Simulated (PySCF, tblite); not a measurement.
# C5H12GeN2: geometry, infrared bands and NMR shifts

What infrared bands and NMR shifts should C5H12GeN2 (`CC(C)(C)[NH][GeH2][C]#N`) show?

The runs use tblite 0.8.0 and PySCF 2.14.0, with density-fitted response routines of our own; the level of theory stands in each step. All values are computed, except where a source is named. Atoms are numbered from 0 throughout.

**1. The molecule as given**

20 atoms, charge 0, multiplicity 1; geometry from: force field or distance geometry start.

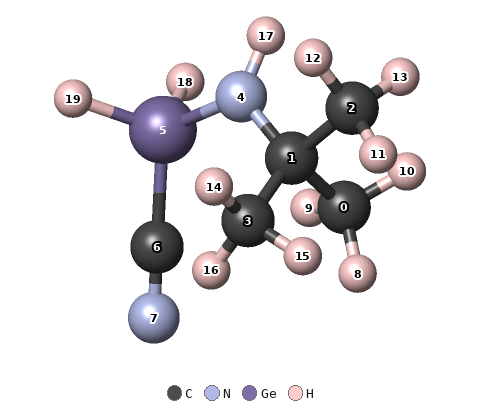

The starting geometry (carbon dark grey, nitrogen light blue, germanium purple, hydrogen pink), atoms numbered.

**2. Relaxing the molecule with GFN2-xTB**

The job: settings as JSON, then the geometry in Å.

```
{"job": {"kind": "relax", "xc": "GFN2-xTB", "basis": "xTB"}, "charge": 0, "multiplicity": 1}
C     -0.199600    -0.912900     1.122800
C     -0.588400     0.064700     0.010900
C     -1.988800     0.597300     0.285100
C     -0.702300    -0.685100    -1.276600
N      0.266900     1.180600     0.062500
Ge     2.048600     0.965600    -0.155700
C      2.656200    -0.787900    -0.370800
N      3.038800    -1.851200    -0.481500
H     -0.473200    -1.958800     0.809300
H      0.866600    -0.802200     1.337800
H     -0.850300    -0.624000     2.004100
H     -2.684200    -0.191000    -0.032400
H     -2.104700     1.524000    -0.319400
H     -2.053200     0.863200     1.351500
H     -1.067800    -0.016800    -2.083200
H     -1.541800    -1.430400    -1.089600
H      0.160900    -1.301700    -1.535000
H     -0.061100     2.001400     0.592300
H      2.742200     1.569300     1.127300
H      2.530100     1.806900    -1.362400
```

Started as:

```sh
> OMP_NUM_THREADS=1 python probes_run.py task.json out
```

One launch serves the whole session: the jobs run in the order shown.

The program printed:

```text
step      E/eV     max force
  0    -667.25777    2.375
  1    -667.54503    1.921
  2    -667.53052    6.490
  3    -667.71625    0.823
  4    -667.76406    0.827
  5    -667.84750    0.620
  6    -667.89304    0.610
  7    -667.92295    0.371
  8    -667.93847    0.274
  9    -667.95009    0.293
 10    -667.95974    0.254
 11    -667.96729    0.205
 12    -667.97411    0.203
 13    -667.98109    0.250
 14    -667.98761    0.200
 15    -667.99254    0.137
 16    -667.99626    0.132
 17    -668.00056    0.201
 18    -668.00612    0.249
 19    -668.01157    0.194
 20    -668.01631    0.191
 21    -668.02127    0.192
 22    -668.02767    0.260
 23    -668.03568    0.272
 24    -668.04323    0.207
 25    -668.04840    0.140
 26    -668.05216    0.152
 27    -668.05684    0.241
 28    -668.06250    0.246
 29    -668.06720    0.138
 30    -668.07030    0.142
 31    -668.07290    0.127
 32    -668.07618    0.203
 33    -668.08063    0.236
 34    -668.08525    0.235
 35    -668.08988    0.136
 36    -668.09353    0.138
 37    -668.09654    0.179
 38    -668.09963    0.172
 39    -668.10265    0.124
 40    -668.10553    0.158
 41    -668.10844    0.173
 42    -668.11110    0.173
 43    -668.11353    0.112
 44    -668.11541    0.103
 45    -668.11749    0.126
 46    -668.12023    0.174
 47    -668.12335    0.168
 48    -668.12607    0.138
 49    -668.12846    0.110
 50    -668.13062    0.129
 51    -668.13328    0.129
 52    -668.13570    0.095
 53    -668.13673    0.074
 54    -668.13751    0.066
 55    -668.13823    0.072
 56    -668.13903    0.070
 57    -668.13982    0.061
 58    -668.14062    0.064
 59    -668.14149    0.117
 60    -668.14260    0.084
 61    -668.14414    0.095
 62    -668.14565    0.082
 63    -668.14674    0.071
 64    -668.14761    0.086
 65    -668.14866    0.076
 66    -668.15011    0.094
 67    -668.15215    0.112
 68    -668.15488    0.144
 69    -668.15848    0.243
 70    -668.16253    0.163
 71    -668.16715    0.478
 72    -668.17276    0.141
 73    -668.17895    0.258
 74    -668.17529    0.391
 75    -668.18520    0.253
 76    -668.18813    0.198
 77    -668.19696    0.114
 78    -668.19840    0.114
 79    -668.20001    0.065
 80    -668.20086    0.063
 81    -668.20252    0.085
 82    -668.20384    0.095
 83    -668.20540    0.133
 84    -668.20689    0.101
 85    -668.20835    0.083
 86    -668.20974    0.096
 87    -668.21108    0.102
 88    -668.21224    0.103
 89    -668.21327    0.088
 90    -668.21443    0.094
 91    -668.21594    0.126
 92    -668.21776    0.132
 93    -668.21933    0.088
 94    -668.22029    0.058
 95    -668.22089    0.080
 96    -668.22144    0.057
 97    -668.22206    0.068
 98    -668.22277    0.059
 99    -668.22342    0.048
100    -668.22398    0.056
101    -668.22448    0.045
102    -668.22494    0.045
103    -668.22535    0.065
104    -668.22573    0.042
105    -668.22612    0.129
106    -668.22658    0.070
107    -668.22719    0.050
108    -668.22810    0.050
109    -668.22858    0.043
110    -668.22901    0.044
111    -668.22930    0.043
112    -668.22961    0.031
113    -668.22992    0.031
114    -668.23022    0.038
115    -668.23045    0.035
116    -668.23063    0.031
117    -668.23082    0.028
118    -668.23106    0.034
119    -668.23137    0.042
120    -668.23172    0.044
121    -668.23205    0.033
122    -668.23230    0.032
123    -668.23244    0.025
124    -668.23253    0.020
125    -668.23261    0.017
126    -668.23268    0.015
127    -668.23275    0.014
128    -668.23283    0.018
129    -668.23292    0.018
130    -668.23300    0.017
131    -668.23306    0.015
132    -668.23310    0.017
133    -668.23316    0.022
134    -668.23326    0.022
135    -668.23339    0.025
136    -668.23353    0.026
137    -668.23364    0.028
138    -668.23374    0.028
139    -668.23387    0.021
140    -668.23400    0.024
141    -668.23411    0.021
142    -668.23418    0.017
143    -668.23422    0.024
144    -668.23427    0.018
145    -668.23433    0.023
146    -668.23440    0.019
147    -668.23448    0.021
148    -668.23460    0.024
149    -668.23477    0.031
150    -668.23497    0.047
151    -668.23514    0.037
152    -668.23527    0.047
153    -668.23537    0.027
154    -668.23543    0.016
155    -668.23548    0.025
156    -668.23551    0.017
157    -668.23555    0.015
158    -668.23559    0.015
159    -668.23562    0.016
160    -668.23566    0.019
161    -668.23570    0.019
162    -668.23576    0.017
163    -668.23584    0.020
164    -668.23593    0.022
165    -668.23603    0.031
166    -668.23611    0.033
167    -668.23617    0.028
168    -668.23622    0.020
169    -668.23626    0.014
170    -668.23630    0.010
```

Step by step: (not every step is listed) (the energy doesn't fall at every step)

```csv
step,energy from step 0 (eV),largest force (eV/Å)
0,0.0000,2.3755
1,-0.2873,1.9206
2,-0.2727,6.4900
3,-0.4585,0.8230
4,-0.5063,0.8266
5,-0.5897,0.6197
6,-0.6353,0.6100
7,-0.6652,0.3712
8,-0.6807,0.2738
23,-0.7779,0.2718
38,-0.8419,0.1722
53,-0.8790,0.0741
68,-0.8971,0.1442
83,-0.9476,0.1329
98,-0.9650,0.0594
113,-0.9721,0.0307
128,-0.9751,0.0176
143,-0.9764,0.0239
158,-0.9778,0.0154
165,-0.9783,0.0306
166,-0.9783,0.0328
167,-0.9784,0.0279
168,-0.9784,0.0203
169,-0.9785,0.0137
170,-0.9785,0.0095
```

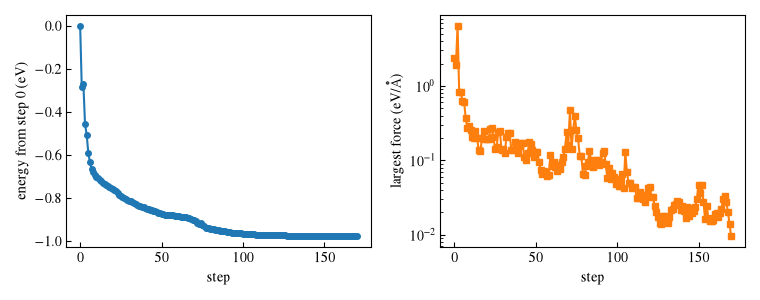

Energy and force, step by step.

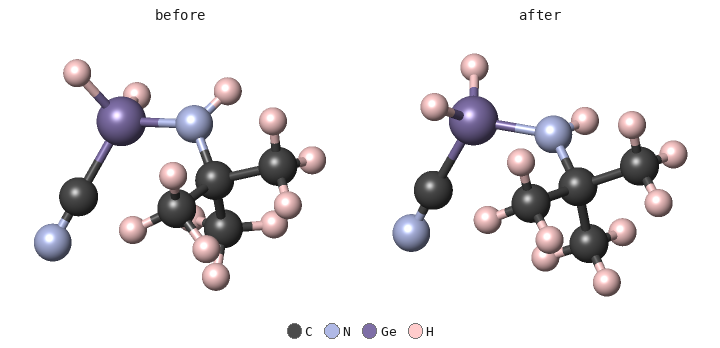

Before and after, at one scale.

Distances of close pairs at the start and the end, largest changes first:

```csv
bond,before (Å),after (Å),change (Å)
Ge5–H18,1.578,1.498,-0.081
Ge5–C6,1.868,1.935,+0.067
C1–N4,1.407,1.460,+0.053
C3–H15,1.138,1.087,-0.051
Ge5–H19,1.548,1.501,-0.047
C0–H10,1.133,1.089,-0.044
C0–H8,1.126,1.087,-0.039
C1–C3,1.494,1.525,+0.030
```

The end geometry stands in the next job.

**3. Vibrational analysis with GFN2-xTB**

The job: settings as JSON, then the geometry in Å.

```
{"job": {"kind": "ir", "xc": "GFN2-xTB", "basis": "xTB"}, "charge": 0, "multiplicity": 1}
C     -0.482448    -1.131169     1.105140
C     -0.678306     0.015309     0.107075
C     -2.037918     0.682175     0.341678
C     -0.605844    -0.523079    -1.317462
N      0.354213     1.032779     0.276918
Ge     2.014622     1.022660    -0.410810
C      3.018860    -0.593532    -0.057609
N      3.565295    -1.575553     0.163868
H     -1.248175    -1.890616     0.969661
H      0.494361    -1.590559     0.957393
H     -0.538364    -0.758922     2.126722
H     -2.841847    -0.032579     0.187976
H     -2.168454     1.513038    -0.347523
H     -2.104738     1.063643     1.358632
H     -0.686839     0.297625    -2.027653
H     -1.412488    -1.228774    -1.497924
H      0.344435    -1.035596    -1.475485
H      0.286445     1.443108     1.199448
H      2.748292     2.153036     0.242565
H      1.973750     1.147685    -1.905646
```

The program printed:

```text
mode    cm-1     km/mol
  1      37.5      1.78
  2      58.7      3.56
  3     114.8      7.65
  4     167.1      5.88
  5     193.2      0.64
  6     242.1      1.22
  7     247.4      4.31
  8     278.5      0.08
  9     280.7      3.51
 10     306.1      6.69
 11     341.5      5.14
 12     378.8      6.40
 13     419.1     17.44
 14     440.7     20.84
 15     447.9     44.29
 16     489.6     43.60
 17     517.5     85.83
 18     632.0     24.06
 19     704.7     87.51
 20     712.7    162.82
 21     794.0    170.45
 22     819.5      0.47
 23     945.6      1.31
 24     955.0      2.16
 25     962.0      0.03
 26     992.3     20.45
 27    1028.0      2.94
 28    1031.2      1.50
 29    1183.4     15.57
 30    1232.5     35.01
 31    1241.2    126.92
 32    1330.2     34.37
 33    1393.6     10.49
 34    1399.8      6.38
 35    1419.4      2.68
 36    1477.1      0.55
 37    1477.4      1.28
 38    1488.5      0.13
 39    1493.9      3.47
 40    1497.2      3.13
 41    1505.0      3.24
 42    1970.2    235.52
 43    2029.6    437.63
 44    2331.6     37.36
 45    2982.0     38.09
 46    3013.1     35.93
 47    3019.6     22.05
 48    3021.3      8.52
 49    3026.9     58.06
 50    3036.6      1.58
 51    3039.0      9.10
 52    3040.3     37.73
 53    3046.1     80.61
 54    3388.3      5.75
```

Which atoms move in the most intense modes:

```csv
cm⁻¹,km/mol,atoms
518,85.8,"N4 18 %, H18 15 %, H19 11 %, H17 11 %"
705,87.5,"H18 41 %, N4 33 %"
713,162.8,"H19 73 %, H18 16 %"
794,170.4,"H19 50 %, H18 47 %"
1241,126.9,C1 52 %
1970,235.5,"H19 72 %, H18 27 %"
2030,437.6,"H18 72 %, H19 27 %"
3046,80.6,"H11 53 %, H15 23 %, H8 17 %"
```

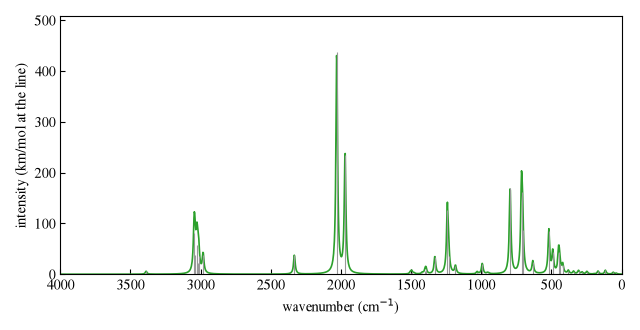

The infrared spectrum from these modes, unscaled. Lines are broadened to a width of 14 cm⁻¹ (Lorentzian).

**4. NMR shieldings: PBE0/pcSseg-1**

Same as in step 3 but for these lines:

```diff
@@ -1,2 +1,2 @@
-{"job": {"kind": "ir", "xc": "GFN2-xTB", "basis": "xTB"}, "charge": 0, "multiplicity": 1}
+{"job": {"kind": "nmr", "xc": "PBE0", "basis": "pcSseg-1"}, "charge": 0, "multiplicity": 1}
 C     -0.482448    -1.131169     1.105140
```

Method: GIAO PBE0/pcSseg-1 NMR shielding, non-relativistic, gas phase.

The program printed:

```text
coarse grid: 73224 points
cycle   1  E = -2383.2404203579  dE =  1.018e-01  |g| = 1.040e+00  |ddm| = 4.014e+00
cycle   2  E = -2383.0608635815  dE =  1.796e-01  |g| = 1.362e+00  |ddm| = 1.425e+00
cycle   3  E = -2383.3337867647  dE = -2.729e-01  |g| = 4.105e-01  |ddm| = 1.033e+00
cycle   4  E = -2383.3685925953  dE = -3.481e-02  |g| = 9.154e-02  |ddm| = 2.555e-01
cycle   5  E = -2383.3698829900  dE = -1.290e-03  |g| = 3.580e-02  |ddm| = 7.896e-02
cycle   6  E = -2383.3701681686  dE = -2.852e-04  |g| = 4.600e-03  |ddm| = 3.454e-02
cycle   7  E = -2383.3701717812  dE = -3.613e-06  |g| = 1.602e-03  |ddm| = 5.743e-03
final grid: 155528 points
cycle   8  E = -2383.3701747740  dE =  4.310e-09  |g| = 1.869e-03  |ddm| = 4.232e-03
cycle   9  E = -2383.3701743468  dE =  4.272e-07  |g| = 2.391e-03  |ddm| = 3.351e-03
cycle  10  E = -2383.3701754775  dE = -1.131e-06  |g| = 2.244e-04  |ddm| = 1.844e-03
cycle  11  E = -2383.3701754888  dE = -1.130e-08  |g| = 4.042e-05  |ddm| = 2.236e-04
cycle  12  E = -2383.3701754891  dE = -3.006e-10  |g| = 1.021e-05  |ddm| = 4.059e-05
converged SCF energy = -2383.3701754891

GIAO shielding tensors (ppm)
atom      isotropic    diamagn.    paramagn.     s11        s22        s33       span
  0 C      152.238     250.164     -97.926    131.893    140.673    184.146     52.253
  1 C      134.648     241.482    -106.834    117.238    129.570    157.137     39.899
  2 C      150.808     247.431     -96.623    130.789    135.349    186.288     55.499
  3 C      155.525     251.274     -95.749    140.576    144.681    181.319     40.744
  4 N      206.404     327.845    -121.440    170.621    191.403    257.188     86.567
  5 Ge    1496.949    2755.404   -1258.455   1397.371   1463.875   1629.599    232.228
  6 C       61.393     264.698    -203.304    -57.278    -49.355    290.812    348.090
  7 N      -89.873     338.267    -428.140   -289.805   -276.435    296.622    586.426
  8 H       30.512      32.573      -2.061     26.622     27.777     37.136     10.514
  9 H       29.621      34.053      -4.432     24.973     29.643     34.248      9.275
 10 H       30.686      32.872      -2.187     27.820     28.149     36.087      8.267
 11 H       30.508      30.998      -0.490     26.553     27.831     37.140     10.587
 12 H       30.366      30.778      -0.412     26.810     28.225     36.062      9.252
 13 H       30.584      31.396      -0.812     27.166     28.336     36.251      9.085
 14 H       30.362      32.588      -2.226     26.905     28.308     35.874      8.969
 15 H       30.380      32.312      -1.932     26.556     27.978     36.606     10.050
 16 H       30.167      33.806      -3.639     25.886     30.219     34.397      8.511
 17 H       31.283      36.049      -4.766     21.944     31.463     40.443     18.499
 18 H       27.271      27.325      -0.054     20.412     22.130     39.270     18.858
 19 H       26.857      28.461      -1.604     20.144     22.595     37.832     17.688
```

It took 2.2 min on 1 thread of Intel Xeon at 2.50GHz, shared host; peak memory 0.98 GiB.

Shifts follow as δ = σ(reference) − σ, with reference shieldings (ppm) from runs at the same level and on the same kind of geometry: 1H TMS 31.72, 13C TMS 186.9, 15N NH3 267.7, 73Ge GeMe4 1331. The references are single molecules in the gas phase, so shifts against H2O, NH3, PH3, H3PO4 or CFCl3 are not on the usual liquid scales and can be off by tens of ppm. Atoms listed in one row are averaged.

```csv
atoms,environment,σ (ppm),δ (ppm)
C6,nitrile carbon,61.4,125.5
C1,fully substituted sp3 carbon bonded to N,134.6,52.3
"C0, C2, C3",methyl carbon,152.9,34.1
"H18, H19","hydrogen on a germanium bonded to C, N",27.06,4.65
"H8, H9, H10, H11, H12 and 4 more",hydrogen on a methyl carbon,30.35,1.36
H17,"hydrogen on a nitrogen bonded to C, Ge",31.28,0.43
N7,nitrile nitrogen,-89.9,357.6
N4,"nitrogen bonded to C, Ge, H",206.4,61.3
Ge5,"germanium bonded to C, N, 2 H",1497,-166
```

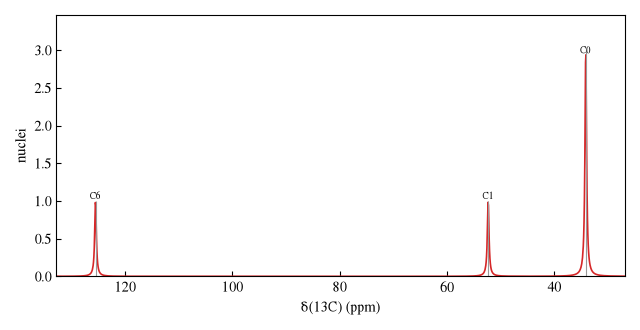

13C lines at the computed shifts, without couplings. Lines are broadened to a width of 0.37 ppm (Lorentzian).

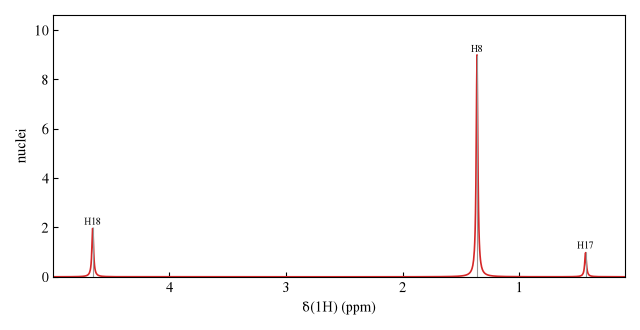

1H lines at the computed shifts, without couplings. Lines are broadened to a width of 0.02 ppm (Lorentzian).

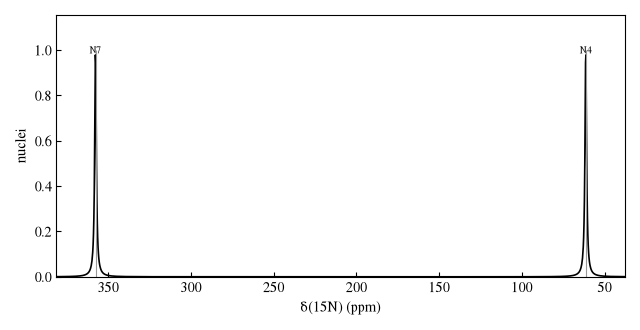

15N lines at the computed shifts, without couplings. Lines are broadened to a width of 1 ppm (Lorentzian).

Charges from the same density, by scheme (e):

```csv
atoms,Mulliken,IAO,Hirshfeld,ESP fit
"C0, C2, C3",-0.16,-0.42,-0.12,-0.62
C1,-0.35,0.16,0.07,0.83
N4,-0.68,-0.63,-0.23,-0.78
Ge5,0.68,0.76,0.43,0.38
C6,-0.20,-0.16,-0.04,0.17
N7,-0.24,-0.21,-0.21,-0.40
```

Hirshfeld charges:

C0 -0.13; C1 0.07; C2 -0.12; C3 -0.12; N4 -0.23; Ge5 0.43; C6 -0.04; N7 -0.21; H8 0.04; H9 0.03; H10 0.04; H11 0.04; H12 0.04; H13 0.04; H14 0.04; H15 0.05; H16 0.04; H17 0.11; H18 -0.05; H19 -0.05

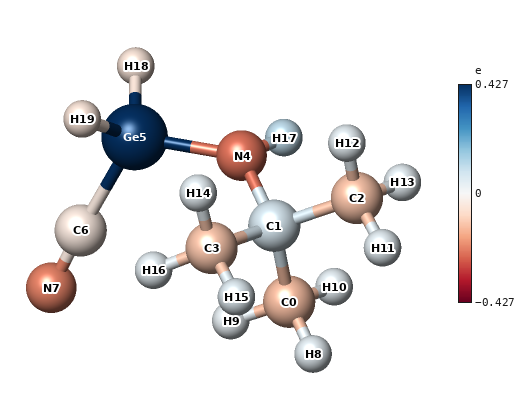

Hirshfeld charges, as colours on the atoms.

Mayer bond orders: C0–C1 1.01, C1–C2 1.02, C1–C3 1.02, C1–N4 0.88, N4–Ge5 0.97, Ge5–C6 0.73, C6–N7 2.95.

**5. Summary of results**

| quantity | value |
| --- | --- |
| strongest single infrared mode (GFN2-xTB) | 2030 cm⁻¹, 438 km/mol |
| zero-point energy (GFN2-xTB) | 99.5 kcal/mol |
| 13C shifts against TMS (PBE0/pcSseg-1, means over atoms taken as alike) | 125.5, 52.3, 34.1 ppm |
| 1H shifts against TMS (PBE0/pcSseg-1, means over atoms taken as alike) | 4.65, 1.36, 0.43 ppm |
| 15N shifts against NH3 (PBE0/pcSseg-1) | 357.6, 61.3 ppm |
| 73Ge shifts against GeMe4 (PBE0/pcSseg-1) | -166 ppm |

Over 170 steps the energy fell by 0.979 eV; of the close pairs, Ge5–H18 changed most, 1.578 to 1.498 Å. All 54 modes are real, so the xTB geometry is a minimum. The strongest single mode, at 2030 cm⁻¹, moves mainly H18. GFN2-xTB is a fitted tight-binding method: band positions and strengths are rough. Its intensities can rank the bands wrongly. C6 (nitrile carbon) lies farthest downfield among carbon, at 125.5 ppm; typical of a nitrile. At PBE0/pcSseg-1: The largest span, 586 ppm, is at N7, where the paramagnetic term is -428 ppm. Spin-orbit coupling is left out, which matters for shieldings and couplings at and beside the heavy atoms.
